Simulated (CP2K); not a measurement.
# C2H7AlO (SMILES C[CH2][AlH][OH]): PBE/DZVP-MOLOPT-SR-GTH (core potential)

What is the energy change on altering one bond length of C2H7AlO at PBE/DZVP-MOLOPT-SR-GTH (core potential)? 

The calculation is run with CP2K 2026.2.

1 further run of the same task is left out (set aside as unsound or not needed).

## Step 1: The structure to begin with

The species is C2H7AlO (11 atoms), meant as a singlet with charge 0. SMILES: `C[CH2][AlH][OH]`. Geometry: relaxed at PBE0-D4/def2-TZVP. This is one conformer, not always the lowest.

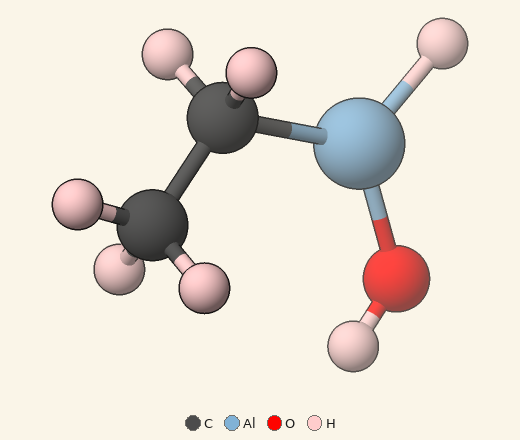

The structure, seen from a chosen angle (carbon dark grey, aluminium light blue, oxygen red, hydrogen pink).

## Step 2: A single-point energy at PBE/DZVP-MOLOPT-SR-GTH (core potential)

The input, qs.inp:

```
&GLOBAL
  PROJECT_NAME qs
  RUN_TYPE ENERGY
  PRINT_LEVEL MEDIUM
&END GLOBAL

&FORCE_EVAL
  METHOD QS
  &DFT
    BASIS_SET_FILE_NAME BASIS_MOLOPT
    POTENTIAL_FILE_NAME GTH_POTENTIALS
    CHARGE 0
    MULTIPLICITY 1
    ! Quickstep
    &QS
      METHOD GPW
      EPS_DEFAULT 1.0E-10
    &END QS
    &MGRID
      CUTOFF 400
      REL_CUTOFF 50
      NGRIDS 4
    &END MGRID
    ! cluster boundary conditions
    &POISSON
      PERIODIC NONE
      POISSON_SOLVER MULTIPOLE
    &END POISSON
    &SCF
      SCF_GUESS ATOMIC
      EPS_SCF 1.0E-06
      MAX_SCF 100
      ADDED_MOS 5
      &DIAGONALIZATION
        ALGORITHM STANDARD
      &END DIAGONALIZATION
      &MIXING
        METHOD BROYDEN_MIXING
        ALPHA 0.3
        NBUFFER 8
      &END MIXING
    &END SCF
    &XC
      &XC_FUNCTIONAL PBE
      &END XC_FUNCTIONAL
    &END XC
    ! extra output
    &PRINT
      &MOMENTS
        PERIODIC F
        REFERENCE COM
        MAX_MOMENT 1
      &END MOMENTS
      &MO ON
        ENERGIES T
        OCCUPATION_NUMBERS T
        NDIGITS 6
        &EACH
          QS_SCF 0
        &END EACH
        ADD_LAST NUMERIC
      &END MO
      &HIRSHFELD OFF
      &END HIRSHFELD
    &END PRINT
  &END DFT
  &SUBSYS
    &CELL
      ABC [angstrom] 11.4 10.2 10.9
      PERIODIC NONE
    &END CELL
    &COORD
      UNIT bohr
      C     -2.1006196     1.5673388     0.2010669
      C      0.3324028     0.7332137     1.5155604
      Al     2.3706614    -1.7912714    -0.2604043
      O      1.4411051    -2.9797202    -3.0978280
      H     -3.3844995    -0.0224877    -0.1109269
      H     -3.1418587     2.9763186     1.2993757
      H     -1.7207846     2.4061883    -1.6495419
      H     -0.0931635    -0.0188973     3.4028298
      H      1.5473078     2.3750078     1.8857577
      H      4.9554288    -2.8774860     0.7793231
      H     -0.0827700    -2.4757302    -3.9264729
    &END COORD
    &TOPOLOGY
      &CENTER_COORDINATES
      &END CENTER_COORDINATES
    &END TOPOLOGY
    &KIND C
      BASIS_SET DZVP-MOLOPT-SR-GTH-q4
      POTENTIAL GTH-PBE-q4
    &END KIND
    &KIND Al
      BASIS_SET DZVP-MOLOPT-SR-GTH-q3
      POTENTIAL GTH-PBE-q3
    &END KIND
    &KIND O
      BASIS_SET DZVP-MOLOPT-SR-GTH-q6
      POTENTIAL GTH-PBE-q6
    &END KIND
    &KIND H
      BASIS_SET DZVP-MOLOPT-SR-GTH-q1
      POTENTIAL GTH-PBE-q1
    &END KIND
  &END SUBSYS
&END FORCE_EVAL
```

Launch:

```bash
OMP_NUM_THREADS=1 cp2k.psmp -i qs.inp > qs.out 2>&1
```

What it wrote:

```text
CP2K| version string:                                       CP2K version 2026.2
[...]
 GLOBAL| Method name                                                        CP2K
[...]
 GLOBAL| Run type                                                         ENERGY
[...]
 DFT| Spin restricted Kohn-Sham (RKS) calculation                            RKS
 DFT| Multiplicity                                                             1
[...]
 DFT| Charge                                                                   0
[...]
 FUNCTIONAL| PBE:
 QS| Method:                                                                 GPW
[...]
 QS| Density cutoff [a.u.]:                                                200.0
[...]
 QS| Relative density cutoff [a.u.]:                                        25.0
[...]
                             - Atoms:                                         11
[...]
                             - Spherical basis functions:                     87
[...]
 Number of electrons:                                                         24
[...]
     1 NoMix/Diag. 0.30E+00    1.4     1.03503189       -32.5319999956 -3.25E+01
[...]
    19 Broy./Diag. 0.30E+00    1.9     0.00000096       -33.6388257363  1.08E-06
  *** SCF run converged in    19 steps ***
[...]
  Overlap energy of the core charge distribution:               0.00000138992407
  Self energy of the core charge distribution:                -83.71143648009260
  Core Hamiltonian energy:                                     25.05626523304639
  Hartree energy:                                              35.34909802967476
  Exchange-correlation energy:                                -10.33275390882110
  Total energy:                                               -33.63882573626848
[...]
                     Mulliken Population Analysis
 #  Atom  Element  Kind  Atomic population                           Net charge
       1     C        1          4.296088                             -0.296088
       2     C        1          4.308619                             -0.308619
       3     Al       2          2.527577                              0.472423
       4     O        3          6.448829                             -0.448829
       5     H        4          0.920798                              0.079202
       6     H        4          0.915430                              0.084570
       7     H        4          0.920636                              0.079364
       8     H        4          0.924758                              0.075242
       9     H        4          0.924437                              0.075563
      10     H        4          0.930800                              0.069200
      11     H        4          0.882029                              0.117971
 # Total charge                             24.000000                  0.000000
[...]
  Dipole moment [Debye]
    X= -0.1187856E+01 Y=  0.1127395E+01 Z=  0.4872549E+00  Total=      1.7086363
 ENERGY| Total FORCE_EVAL ( QS ) energy [hartree]            -33.638825736268480
[...]
```

It took 35 s on 1 thread of Arm Neoverse V2, shared host; peak memory 1.7 GiB.

## Step 3: The distorted shape, same level

The input, molecule.xyz:

```xyz
11

C     -1.497879     0.961830    -0.102296
C      0.175900     0.388000     0.802000
Al     1.254500    -0.947900    -0.137800
O      0.762600    -1.576800    -1.639300
H     -2.177279     0.120530    -0.267396
H     -2.048879     1.707430     0.478904
H     -1.296879     1.405730    -1.081596
H     -0.049300    -0.010000     1.800700
H      0.818800     1.256800     0.997900
H      2.622300    -1.522700     0.412400
H     -0.043800    -1.310100    -2.077800
```

The input, mol.inp:

```
&GLOBAL
   PROJECT mol
   RUN_TYPE ENERGY
   PRINT_LEVEL MEDIUM
&END

&FORCE_EVAL
   METHOD QS
   &DFT
      BASIS_SET_FILE_NAME BASIS_MOLOPT
      POTENTIAL_FILE_NAME GTH_POTENTIALS
      CHARGE 0
      MULTIPLICITY 1
      # Quickstep
      &QS
         METHOD GPW
         EPS_DEFAULT 1.0E-10
      &END
      &MGRID
         CUTOFF 400
         REL_CUTOFF 50
         NGRIDS 4
      &END
      &POISSON
         PERIODIC NONE
         POISSON_SOLVER MULTIPOLE
      &END
      # self-consistent field
      &SCF
         SCF_GUESS ATOMIC
         EPS_SCF 1.0E-06
         MAX_SCF 80
         ADDED_MOS 5
         &DIAGONALIZATION
            ALGORITHM STANDARD
         &END
         &MIXING
            METHOD BROYDEN_MIXING
            ALPHA 0.3
            NBUFFER 8
         &END
      &END
      &XC
         &XC_FUNCTIONAL PBE
         &END
      &END
      &PRINT
         &MOMENTS
            PERIODIC F
            REFERENCE COM
            MAX_MOMENT 1
         &END
         &MO ON
            ENERGIES T
            OCCUPATION_NUMBERS T
            NDIGITS 6
            &EACH
               QS_SCF 0
            &END
            ADD_LAST NUMERIC
         &END
         &HIRSHFELD OFF
         &END
      &END
   &END
   # atoms, cell and kinds
   &SUBSYS
      # box in angstrom
      &CELL
         ABC [angstrom] 11.8 10.3 10.9
         PERIODIC NONE
      &END
      &TOPOLOGY
         COORD_FILE_NAME molecule.xyz
         COORD_FILE_FORMAT XYZ
         &CENTER_COORDINATES
         &END
      &END
      &KIND C
         BASIS_SET DZVP-MOLOPT-SR-GTH-q4
         POTENTIAL GTH-PBE-q4
      &END
      &KIND Al
         BASIS_SET DZVP-MOLOPT-SR-GTH-q3
         POTENTIAL GTH-PBE-q3
      &END
      &KIND O
         BASIS_SET DZVP-MOLOPT-SR-GTH-q6
         POTENTIAL GTH-PBE-q6
      &END
      &KIND H
         BASIS_SET DZVP-MOLOPT-SR-GTH-q1
         POTENTIAL GTH-PBE-q1
      &END
   &END
&END
```

Launch:

```bash
OMP_NUM_THREADS=1 cp2k.psmp mol.inp > mol.out
```

What it wrote (excerpt; [...] marks lines left out):

```text
CP2K| version string:                                       CP2K version 2026.2
[...]
 GLOBAL| Method name                                                        CP2K
[...]
 GLOBAL| Run type                                                         ENERGY
[...]
 DFT| Spin restricted Kohn-Sham (RKS) calculation                            RKS
 DFT| Multiplicity                                                             1
[...]
 DFT| Charge                                                                   0
[...]
 FUNCTIONAL| PBE:
 QS| Method:                                                                 GPW
[...]
 QS| Density cutoff [a.u.]:                                                200.0
[...]
 QS| Relative density cutoff [a.u.]:                                        25.0
[...]
                             - Atoms:                                         11
[...]
                             - Spherical basis functions:                     87
[...]
 Number of electrons:                                                         24
[...]
     1 NoMix/Diag. 0.30E+00    1.4     1.03269044       -32.3976860435 -3.24E+01
[...]
    19 Broy./Diag. 0.30E+00    1.8     0.00000096       -33.5913974713 -7.48E-06
  *** SCF run converged in    19 steps ***
[...]
  Overlap energy of the core charge distribution:               0.00000138108317
  Self energy of the core charge distribution:                -83.71143648009260
  Core Hamiltonian energy:                                     24.68612671290734
  Hartree energy:                                              35.63981927355916
  Exchange-correlation energy:                                -10.20590835877640
  Total energy:                                               -33.59139747131934
[...]
                     Mulliken Population Analysis
 #  Atom  Element  Kind  Atomic population                           Net charge
       1     C        1          4.249531                             -0.249531
       2     C        1          4.313707                             -0.313707
       3     Al       2          2.538861                              0.461139
       4     O        3          6.450074                             -0.450074
[...]
  Dipole moment [Debye]
    X= -0.1116180E+01 Y=  0.1085546E+01 Z=  0.4999620E+00  Total=      1.6353071
 ENERGY| Total FORCE_EVAL ( QS ) energy [hartree]            -33.591397471319340
[...]
```

Run time: 35 s. Hardware: 1 thread of Arm Neoverse V2, shared host; peak memory 1.7 GiB.

## Step 4: Summary of results

At PBE/DZVP-MOLOPT-SR-GTH (core potential):

```
                                                         quantity         value
                                        first shape: total energy  -33.63883 Eh
                                       first shape: dipole moment        1.71 D
                                         first shape: HOMO energy      -6.14 eV
                                         first shape: LUMO energy      -1.04 eV
                                       first shape: HOMO–LUMO gap       5.10 eV
                                    distorted shape: total energy  -33.59140 Eh
                                   distorted shape: dipole moment        1.64 D
                                     distorted shape: HOMO energy      -6.38 eV
                                     distorted shape: LUMO energy      -1.02 eV
                                   distorted shape: HOMO–LUMO gap       5.35 eV
energy change with the C1–C2 bond stretched from 1.529 to 1.987 Å      1.291 eV
```

In words: With the C1–C2 bond stretched from 1.529 to 1.987 Å the energy rises by 1.29 eV (30 kcal/mol). The first shape isn't relaxed at this level, so the change isn't measured from a minimum.
